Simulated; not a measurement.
Molecular dynamics, with input and output: AlH$_{3}$BrCl (part 1 of 3)

- system: AlH$_{3}$BrCl
- method: RKS PBE/def2-SVP

It belongs to a series of runs on one base structure; here: dynamics from the highest image of the converged band. Figures and captions count atoms from 1; the log counts them from 0 in places.

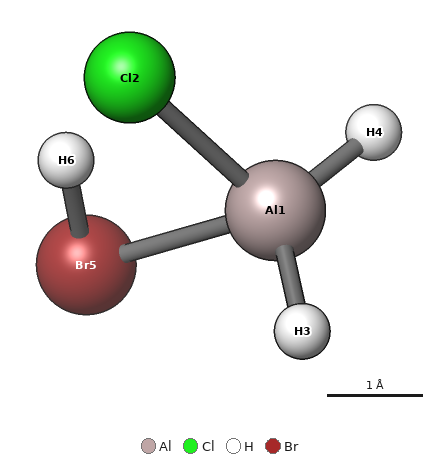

Fig. 1: The starting structure (ball-and-stick view, seen at a tilt; atoms are numbered from 1 in the order of the input). Sticks mark near contacts. Bond lengths as drawn: Al–Br 2.56 Å, Al–Cl 2.30 Å, Al–H 1.59 Å and Br–H 1.64 Å.

**Input file**
```yaml
crystal:
  periodic: [false, false, false]
  atoms:
    - { symbol: Al, position_ang: [0.012991, -0.224072, 0.052306] }
    - { symbol: Cl, position_ang: [0.007486, 0.192014, 2.314665] }
    - { symbol: H, position_ang: [1.429448, 0.107736, -0.58544] }
    - { symbol: H, position_ang: [-1.42531, 0.021886, -0.575619] }
    - { symbol: Br, position_ang: [0.092461, -2.656551, 0.840187] }
    - { symbol: H, position_ang: [0.060526, -1.468913, 1.970699] }
basis:
  gaussian: { orbitals: def2-SVP }
hamiltonian:
  xc: pbe
md:
  timestep: 0.5
  n_steps: 200
  ensemble: nve
  temperature: 100.0
  initial_velocities: maxwell_boltzmann
  seed: 6522
```

Machine: 1 thread of Arm Neoverse V2, 24 GiB of memory available, shared host.

Run as:
```bash
dft run input.yaml --threads 1 --pin off --max-ram 2048MiB --backend cpu --events-out ev --progress --plain --runs-dir out
```

**Output**
```
Engine: dft, aarch64-unknown-linux-gnu
Functional definition: PBE
  parameter kappa = 0.804
  parameter beta = 0.06672455060314922
  exchange = pbe_x(kappa = kappa, mu = beta*pi^2/3)
  correlation = pbe_c(beta = beta)
907 factors; their error is unknown
mean field evaluation 1: about -89181.4245 eV, gradient 1.6e1 eV
mean field evaluation 2: about -89181.8523 eV, gradient 1.2e1 eV
mean field evaluation 4: about -89182.3145 eV, gradient 5.3e-1 eV
mean field evaluation 8: about -89182.2337 eV, gradient 8.7e-2 eV
mean field evaluation 16: about -89182.2337 eV, gradient 2.6e-5 eV
mean field -89182.23374416 eV, -3277.3866402089 hartree, gradient 2.6e-5 eV, S^2 0.000000; 0 other end points of the search recorded, 0 dependent functions left out
the calculation of the forces begins
reference -89182.23377937 eV, -3277.3866415027 hartree; 34, 34 occupied and 49, 49 virtual orbitals, 907 factors
md step     0: t =     0.00 fs  T =   100.0 K  F+E_penalty+E_count = -89182.23374416 eV  E_kin = 0.051704 eV  conserved = -89182.18204016 eV  (24 SCF iters)
these checks for a lower state are left out or cut short: starts, cluster_reference, orbital_swaps, neighbouring_geometries, increment
907 factors; their error is unknown
mean field -89182.23346401 eV, -3277.3866299133 hartree, gradient 1.5e-5 eV, S^2 0.000000; 0 other end points of the search recorded, 0 dependent functions left out
the calculation of the forces begins
reference -89182.23349921 eV, -3277.3866312069 hartree; 34, 34 occupied and 49, 49 virtual orbitals, 907 factors
md step     1: t =     0.50 fs  T =    99.5 K  F+E_penalty+E_count = -89182.23346401 eV  E_kin = 0.051424 eV  conserved = -89182.18203953 eV  (28 SCF iters)
[... from here on the SCF iterations and repeated set-up lines of each step are left out, up to the last step ...]
md step     2: t =     1.00 fs  T =    98.1 K  F+E_penalty+E_count = -89182.23277154 eV  E_kin = 0.050734 eV  conserved = -89182.18203724 eV  (28 SCF iters)
md step     3: t =     1.50 fs  T =    96.1 K  F+E_penalty+E_count = -89182.23170400 eV  E_kin = 0.049670 eV  conserved = -89182.18203356 eV  (28 SCF iters)
md step     4: t =     2.00 fs  T =    93.4 K  F+E_penalty+E_count = -89182.23032076 eV  E_kin = 0.048292 eV  conserved = -89182.18202890 eV  (28 SCF iters)
md step     5: t =     2.50 fs  T =    90.3 K  F+E_penalty+E_count = -89182.22869681 eV  E_kin = 0.046673 eV  conserved = -89182.18202374 eV  (28 SCF iters)
md step     6: t =     3.00 fs  T =    86.8 K  F+E_penalty+E_count = -89182.22691444 eV  E_kin = 0.044896 eV  conserved = -89182.18201874 eV  (28 SCF iters)
md step     7: t =     3.50 fs  T =    83.2 K  F+E_penalty+E_count = -89182.22505405 eV  E_kin = 0.043039 eV  conserved = -89182.18201465 eV  (28 SCF iters)
md step     8: t =     4.00 fs  T =    79.6 K  F+E_penalty+E_count = -89182.22318492 eV  E_kin = 0.041174 eV  conserved = -89182.18201141 eV  (28 SCF iters)
md step     9: t =     4.50 fs  T =    76.1 K  F+E_penalty+E_count = -89182.22135991 eV  E_kin = 0.039350 eV  conserved = -89182.18200948 eV  (28 SCF iters)
md step    10: t =     5.00 fs  T =    72.7 K  F+E_penalty+E_count = -89182.21961097 eV  E_kin = 0.037602 eV  conserved = -89182.18200887 eV  (28 SCF iters)
md step    11: t =     5.50 fs  T =    69.5 K  F+E_penalty+E_count = -89182.21794910 eV  E_kin = 0.035940 eV  conserved = -89182.18200941 eV  (28 SCF iters)
md step    12: t =     6.00 fs  T =    66.4 K  F+E_penalty+E_count = -89182.21636732 eV  E_kin = 0.034357 eV  conserved = -89182.18201071 eV  (28 SCF iters)
md step    13: t =     6.50 fs  T =    63.5 K  F+E_penalty+E_count = -89182.21484639 eV  E_kin = 0.032834 eV  conserved = -89182.18201231 eV  (28 SCF iters)
md step    14: t =     7.00 fs  T =    60.6 K  F+E_penalty+E_count = -89182.21336205 eV  E_kin = 0.031348 eV  conserved = -89182.18201377 eV  (28 SCF iters)
md step    15: t =     7.50 fs  T =    57.8 K  F+E_penalty+E_count = -89182.21189236 eV  E_kin = 0.029878 eV  conserved = -89182.18201464 eV  (28 SCF iters)
md step    16: t =     8.00 fs  T =    54.9 K  F+E_penalty+E_count = -89182.21042428 eV  E_kin = 0.028410 eV  conserved = -89182.18201466 eV  (21 SCF iters)
md step    17: t =     8.50 fs  T =    52.1 K  F+E_penalty+E_count = -89182.20895826 eV  E_kin = 0.026945 eV  conserved = -89182.18201369 eV  (25 SCF iters)
md step    18: t =     9.00 fs  T =    49.3 K  F+E_penalty+E_count = -89182.20751026 eV  E_kin = 0.025498 eV  conserved = -89182.18201177 eV  (21 SCF iters)
md step    19: t =     9.50 fs  T =    46.6 K  F+E_penalty+E_count = -89182.20611117 eV  E_kin = 0.024102 eV  conserved = -89182.18200904 eV  (21 SCF iters)
md step    20: t =    10.00 fs  T =    44.1 K  F+E_penalty+E_count = -89182.20480398 eV  E_kin = 0.022798 eV  conserved = -89182.18200592 eV  (21 SCF iters)
md step    21: t =    10.50 fs  T =    41.8 K  F+E_penalty+E_count = -89182.20363858 eV  E_kin = 0.021636 eV  conserved = -89182.18200276 eV  (21 SCF iters)
md step    22: t =    11.00 fs  T =    40.0 K  F+E_penalty+E_count = -89182.20266581 eV  E_kin = 0.020666 eV  conserved = -89182.18199992 eV  (21 SCF iters)
md step    23: t =    11.50 fs  T =    38.6 K  F+E_penalty+E_count = -89182.20193104 eV  E_kin = 0.019933 eV  conserved = -89182.18199782 eV  (21 SCF iters)
md step    24: t =    12.00 fs  T =    37.7 K  F+E_penalty+E_count = -89182.20146817 eV  E_kin = 0.019471 eV  conserved = -89182.18199695 eV  (21 SCF iters)
md step    25: t =    12.50 fs  T =    37.3 K  F+E_penalty+E_count = -89182.20129379 eV  E_kin = 0.019297 eV  conserved = -89182.18199715 eV  (21 SCF iters)
md step    26: t =    13.00 fs  T =    37.5 K  F+E_penalty+E_count = -89182.20140485 eV  E_kin = 0.019406 eV  conserved = -89182.18199872 eV  (21 SCF iters)
md step    27: t =    13.50 fs  T =    38.2 K  F+E_penalty+E_count = -89182.20177658 eV  E_kin = 0.019775 eV  conserved = -89182.18200175 eV  (21 SCF iters)
md step    28: t =    14.00 fs  T =    39.4 K  F+E_penalty+E_count = -89182.20236267 eV  E_kin = 0.020357 eV  conserved = -89182.18200577 eV  (21 SCF iters)
md step    29: t =    14.50 fs  T =    40.8 K  F+E_penalty+E_count = -89182.20309912 eV  E_kin = 0.021089 eV  conserved = -89182.18201062 eV  (21 SCF iters)
md step    30: t =    15.00 fs  T =    42.3 K  F+E_penalty+E_count = -89182.20390844 eV  E_kin = 0.021893 eV  conserved = -89182.18201589 eV  (21 SCF iters)
md step    31: t =    15.50 fs  T =    43.9 K  F+E_penalty+E_count = -89182.20470637 eV  E_kin = 0.022685 eV  conserved = -89182.18202113 eV  (21 SCF iters)
md step    32: t =    16.00 fs  T =    45.2 K  F+E_penalty+E_count = -89182.20540928 eV  E_kin = 0.023384 eV  conserved = -89182.18202566 eV  (21 SCF iters)
md step    33: t =    16.50 fs  T =    46.3 K  F+E_penalty+E_count = -89182.20594287 eV  E_kin = 0.023914 eV  conserved = -89182.18202932 eV  (21 SCF iters)
md step    34: t =    17.00 fs  T =    46.8 K  F+E_penalty+E_count = -89182.20624866 eV  E_kin = 0.024217 eV  conserved = -89182.18203157 eV  (21 SCF iters)
md step    35: t =    17.50 fs  T =    46.9 K  F+E_penalty+E_count = -89182.20629093 eV  E_kin = 0.024259 eV  conserved = -89182.18203215 eV  (21 SCF iters)
md step    36: t =    18.00 fs  T =    46.5 K  F+E_penalty+E_count = -89182.20606049 eV  E_kin = 0.024030 eV  conserved = -89182.18203098 eV  (21 SCF iters)
md step    37: t =    18.50 fs  T =    45.5 K  F+E_penalty+E_count = -89182.20557602 eV  E_kin = 0.023548 eV  conserved = -89182.18202818 eV  (21 SCF iters)
md step    38: t =    19.00 fs  T =    44.2 K  F+E_penalty+E_count = -89182.20488203 eV  E_kin = 0.022858 eV  conserved = -89182.18202400 eV  (21 SCF iters)
md step    39: t =    19.50 fs  T =    42.6 K  F+E_penalty+E_count = -89182.20404413 eV  E_kin = 0.022025 eV  conserved = -89182.18201908 eV  (21 SCF iters)
md step    40: t =    20.00 fs  T =    40.9 K  F+E_penalty+E_count = -89182.20314084 eV  E_kin = 0.021127 eV  conserved = -89182.18201387 eV  (21 SCF iters)
md step    41: t =    20.50 fs  T =    39.2 K  F+E_penalty+E_count = -89182.20225481 eV  E_kin = 0.020246 eV  conserved = -89182.18200902 eV  (25 SCF iters)
md step    42: t =    21.00 fs  T =    37.6 K  F+E_penalty+E_count = -89182.20146287 eV  E_kin = 0.019458 eV  conserved = -89182.18200512 eV  (21 SCF iters)
md step    43: t =    21.50 fs  T =    36.4 K  F+E_penalty+E_count = -89182.20082723 eV  E_kin = 0.018825 eV  conserved = -89182.18200252 eV  (21 SCF iters)
md step    44: t =    22.00 fs  T =    35.6 K  F+E_penalty+E_count = -89182.20038903 eV  E_kin = 0.018388 eV  conserved = -89182.18200129 eV  (21 SCF iters)
md step    45: t =    22.50 fs  T =    35.1 K  F+E_penalty+E_count = -89182.20016559 eV  E_kin = 0.018164 eV  conserved = -89182.18200173 eV  (21 SCF iters)
md step    46: t =    23.00 fs  T =    35.1 K  F+E_penalty+E_count = -89182.20014984 eV  E_kin = 0.018146 eV  conserved = -89182.18200345 eV  (21 SCF iters)
md step    47: t =    23.50 fs  T =    35.4 K  F+E_penalty+E_count = -89182.20031466 eV  E_kin = 0.018309 eV  conserved = -89182.18200603 eV  (21 SCF iters)
md step    48: t =    24.00 fs  T =    36.0 K  F+E_penalty+E_count = -89182.20061905 eV  E_kin = 0.018610 eV  conserved = -89182.18200894 eV  (21 SCF iters)
md step    49: t =    24.50 fs  T =    36.8 K  F+E_penalty+E_count = -89182.20101615 eV  E_kin = 0.019004 eV  conserved = -89182.18201174 eV  (21 SCF iters)
md step    50: t =    25.00 fs  T =    37.6 K  F+E_penalty+E_count = -89182.20146113 eV  E_kin = 0.019447 eV  conserved = -89182.18201400 eV  (21 SCF iters)
md step    51: t =    25.50 fs  T =    38.5 K  F+E_penalty+E_count = -89182.20191823 eV  E_kin = 0.019903 eV  conserved = -89182.18201529 eV  (21 SCF iters)
md step    52: t =    26.00 fs  T =    39.4 K  F+E_penalty+E_count = -89182.20236605 eV  E_kin = 0.020351 eV  conserved = -89182.18201553 eV  (21 SCF iters)
md step    53: t =    26.50 fs  T =    40.2 K  F+E_penalty+E_count = -89182.20279994 eV  E_kin = 0.020785 eV  conserved = -89182.18201472 eV  (21 SCF iters)
md step    54: t =    27.00 fs  T =    41.0 K  F+E_penalty+E_count = -89182.20323192 eV  E_kin = 0.021219 eV  conserved = -89182.18201303 eV  (21 SCF iters)
md step    55: t =    27.50 fs  T =    41.9 K  F+E_penalty+E_count = -89182.20368811 eV  E_kin = 0.021677 eV  conserved = -89182.18201074 eV  (21 SCF iters)
md step    56: t =    28.00 fs  T =    42.9 K  F+E_penalty+E_count = -89182.20420427 eV  E_kin = 0.022196 eV  conserved = -89182.18200822 eV  (21 SCF iters)
md step    57: t =    28.50 fs  T =    44.1 K  F+E_penalty+E_count = -89182.20482005 eV  E_kin = 0.022814 eV  conserved = -89182.18200585 eV  (21 SCF iters)
md step    58: t =    29.00 fs  T =    45.6 K  F+E_penalty+E_count = -89182.20557280 eV  E_kin = 0.023569 eV  conserved = -89182.18200401 eV  (21 SCF iters)
md step    59: t =    29.50 fs  T =    47.4 K  F+E_penalty+E_count = -89182.20649169 eV  E_kin = 0.024489 eV  conserved = -89182.18200309 eV  (21 SCF iters)
md step    60: t =    30.00 fs  T =    49.5 K  F+E_penalty+E_count = -89182.20759237 eV  E_kin = 0.025589 eV  conserved = -89182.18200315 eV  (21 SCF iters)
md step    61: t =    30.50 fs  T =    52.0 K  F+E_penalty+E_count = -89182.20887386 eV  E_kin = 0.026869 eV  conserved = -89182.18200437 eV  (21 SCF iters)
md step    62: t =    31.00 fs  T =    54.8 K  F+E_penalty+E_count = -89182.21031655 eV  E_kin = 0.028310 eV  conserved = -89182.18200675 eV  (21 SCF iters)
md step    63: t =    31.50 fs  T =    57.8 K  F+E_penalty+E_count = -89182.21188246 eV  E_kin = 0.029872 eV  conserved = -89182.18201014 eV  (21 SCF iters)
md step    64: t =    32.00 fs  T =    60.9 K  F+E_penalty+E_count = -89182.21351764 eV  E_kin = 0.031503 eV  conserved = -89182.18201424 eV  (28 SCF iters)
md step    65: t =    32.50 fs  T =    64.1 K  F+E_penalty+E_count = -89182.21515644 eV  E_kin = 0.033138 eV  conserved = -89182.18201874 eV  (25 SCF iters)
md step    66: t =    33.00 fs  T =    67.1 K  F+E_penalty+E_count = -89182.21672702 eV  E_kin = 0.034704 eV  conserved = -89182.18202306 eV  (28 SCF iters)
md step    67: t =    33.50 fs  T =    69.9 K  F+E_penalty+E_count = -89182.21815832 eV  E_kin = 0.036132 eV  conserved = -89182.18202671 eV  (28 SCF iters)
md step    68: t =    34.00 fs  T =    72.3 K  F+E_penalty+E_count = -89182.21938761 eV  E_kin = 0.037358 eV  conserved = -89182.18202981 eV  (28 SCF iters)
md step    69: t =    34.50 fs  T =    74.1 K  F+E_penalty+E_count = -89182.22036546 eV  E_kin = 0.038334 eV  conserved = -89182.18203170 eV  (28 SCF iters)
md step    70: t =    35.00 fs  T =    75.5 K  F+E_penalty+E_count = -89182.22106219 eV  E_kin = 0.039030 eV  conserved = -89182.18203217 eV  (28 SCF iters)
md step    71: t =    35.50 fs  T =    76.3 K  F+E_penalty+E_count = -89182.22147056 eV  E_kin = 0.039439 eV  conserved = -89182.18203116 eV  (28 SCF iters)
md step    72: t =    36.00 fs  T =    76.5 K  F+E_penalty+E_count = -89182.22160651 eV  E_kin = 0.039578 eV  conserved = -89182.18202890 eV  (28 SCF iters)
md step    73: t =    36.50 fs  T =    76.4 K  F+E_penalty+E_count = -89182.22150661 eV  E_kin = 0.039481 eV  conserved = -89182.18202561 eV  (28 SCF iters)
md step    74: t =    37.00 fs  T =    75.8 K  F+E_penalty+E_count = -89182.22122349 eV  E_kin = 0.039202 eV  conserved = -89182.18202177 eV  (28 SCF iters)
md step    75: t =    37.50 fs  T =    75.0 K  F+E_penalty+E_count = -89182.22081883 eV  E_kin = 0.038801 eV  conserved = -89182.18201784 eV  (28 SCF iters)
md step    76: t =    38.00 fs  T =    74.2 K  F+E_penalty+E_count = -89182.22035562 eV  E_kin = 0.038341 eV  conserved = -89182.18201432 eV  (28 SCF iters)
md step    77: t =    38.50 fs  T =    73.3 K  F+E_penalty+E_count = -89182.21989036 eV  E_kin = 0.037879 eV  conserved = -89182.18201162 eV  (28 SCF iters)
md step    78: t =    39.00 fs  T =    72.4 K  F+E_penalty+E_count = -89182.21946703 eV  E_kin = 0.037457 eV  conserved = -89182.18201018 eV  (27 SCF iters)
md step    79: t =    39.50 fs  T =    71.8 K  F+E_penalty+E_count = -89182.21911232 eV  E_kin = 0.037103 eV  conserved = -89182.18200967 eV  (27 SCF iters)
md step    80: t =    40.00 fs  T =    71.2 K  F+E_penalty+E_count = -89182.21883585 eV  E_kin = 0.036826 eV  conserved = -89182.18201017 eV  (27 SCF iters)
md step    81: t =    40.50 fs  T =    70.8 K  F+E_penalty+E_count = -89182.21863123 eV  E_kin = 0.036620 eV  conserved = -89182.18201138 eV  (27 SCF iters)
md step    82: t =    41.00 fs  T =    70.5 K  F+E_penalty+E_count = -89182.21848077 eV  E_kin = 0.036468 eV  conserved = -89182.18201293 eV  (27 SCF iters)
md step    83: t =    41.50 fs  T =    70.3 K  F+E_penalty+E_count = -89182.21836136 eV  E_kin = 0.036347 eV  conserved = -89182.18201441 eV  (28 SCF iters)
md step    84: t =    42.00 fs  T =    70.1 K  F+E_penalty+E_count = -89182.21825089 eV  E_kin = 0.036235 eV  conserved = -89182.18201560 eV  (25 SCF iters)
md step    85: t =    42.50 fs  T =    69.9 K  F+E_penalty+E_count = -89182.21813328 eV  E_kin = 0.036117 eV  conserved = -89182.18201599 eV  (28 SCF iters)
md step    86: t =    43.00 fs  T =    69.6 K  F+E_penalty+E_count = -89182.21800310 eV  E_kin = 0.035987 eV  conserved = -89182.18201561 eV  (22 SCF iters)
md step    87: t =    43.50 fs  T =    69.3 K  F+E_penalty+E_count = -89182.21786669 eV  E_kin = 0.035852 eV  conserved = -89182.18201452 eV  (22 SCF iters)
md step    88: t =    44.00 fs  T =    69.1 K  F+E_penalty+E_count = -89182.21774155 eV  E_kin = 0.035729 eV  conserved = -89182.18201290 eV  (21 SCF iters)
md step    89: t =    44.50 fs  T =    68.9 K  F+E_penalty+E_count = -89182.21765350 eV  E_kin = 0.035642 eV  conserved = -89182.18201102 eV  (21 SCF iters)
md step    90: t =    45.00 fs  T =    68.9 K  F+E_penalty+E_count = -89182.21763232 eV  E_kin = 0.035623 eV  conserved = -89182.18200922 eV  (21 SCF iters)
md step    91: t =    45.50 fs  T =    69.0 K  F+E_penalty+E_count = -89182.21770652 eV  E_kin = 0.035699 eV  conserved = -89182.18200784 eV  (21 SCF iters)
md step    92: t =    46.00 fs  T =    69.4 K  F+E_penalty+E_count = -89182.21789809 eV  E_kin = 0.035891 eV  conserved = -89182.18200716 eV  (21 SCF iters)
md step    93: t =    46.50 fs  T =    70.0 K  F+E_penalty+E_count = -89182.21821790 eV  E_kin = 0.036210 eV  conserved = -89182.18200744 eV  (21 SCF iters)
md step    94: t =    47.00 fs  T =    70.9 K  F+E_penalty+E_count = -89182.21866237 eV  E_kin = 0.036653 eV  conserved = -89182.18200894 eV  (21 SCF iters)
md step    95: t =    47.50 fs  T =    71.9 K  F+E_penalty+E_count = -89182.21921104 eV  E_kin = 0.037200 eV  conserved = -89182.18201121 eV  (21 SCF iters)
md step    96: t =    48.00 fs  T =    73.1 K  F+E_penalty+E_count = -89182.21982800 eV  E_kin = 0.037814 eV  conserved = -89182.18201442 eV  (28 SCF iters)
md step    97: t =    48.50 fs  T =    74.4 K  F+E_penalty+E_count = -89182.22046283 eV  E_kin = 0.038445 eV  conserved = -89182.18201825 eV  (28 SCF iters)
md step    98: t =    49.00 fs  T =    75.5 K  F+E_penalty+E_count = -89182.22105483 eV  E_kin = 0.039032 eV  conserved = -89182.18202239 eV  (28 SCF iters)
md step    99: t =    49.50 fs  T =    76.4 K  F+E_penalty+E_count = -89182.22153818 eV  E_kin = 0.039512 eV  conserved = -89182.18202631 eV  (28 SCF iters)
md step   100: t =    50.00 fs  T =    77.0 K  F+E_penalty+E_count = -89182.22184885 eV  E_kin = 0.039819 eV  conserved = -89182.18202986 eV  (28 SCF iters)
md step   101: t =    50.50 fs  T =    77.2 K  F+E_penalty+E_count = -89182.22193071 eV  E_kin = 0.039898 eV  conserved = -89182.18203246 eV  (28 SCF iters)
md step   102: t =    51.00 fs  T =    76.8 K  F+E_penalty+E_count = -89182.22174296 eV  E_kin = 0.039709 eV  conserved = -89182.18203378 eV  (28 SCF iters)
md step   103: t =    51.50 fs  T =    75.9 K  F+E_penalty+E_count = -89182.22126583 eV  E_kin = 0.039232 eV  conserved = -89182.18203348 eV  (28 SCF iters)
md step   104: t =    52.00 fs  T =    74.4 K  F+E_penalty+E_count = -89182.22050511 eV  E_kin = 0.038474 eV  conserved = -89182.18203145 eV  (28 SCF iters)
md step   105: t =    52.50 fs  T =    72.5 K  F+E_penalty+E_count = -89182.21949416 eV  E_kin = 0.037466 eV  conserved = -89182.18202772 eV  (25 SCF iters)
md step   106: t =    53.00 fs  T =    70.2 K  F+E_penalty+E_count = -89182.21829328 eV  E_kin = 0.036271 eV  conserved = -89182.18202253 eV  (21 SCF iters)
```

Run time: the PBE/def2-SVP dynamics run behind this (6 atoms in its input) took 6 min of wall time on one thread of Arm Neoverse V2. The machine was shared with other jobs. The program was a development build.
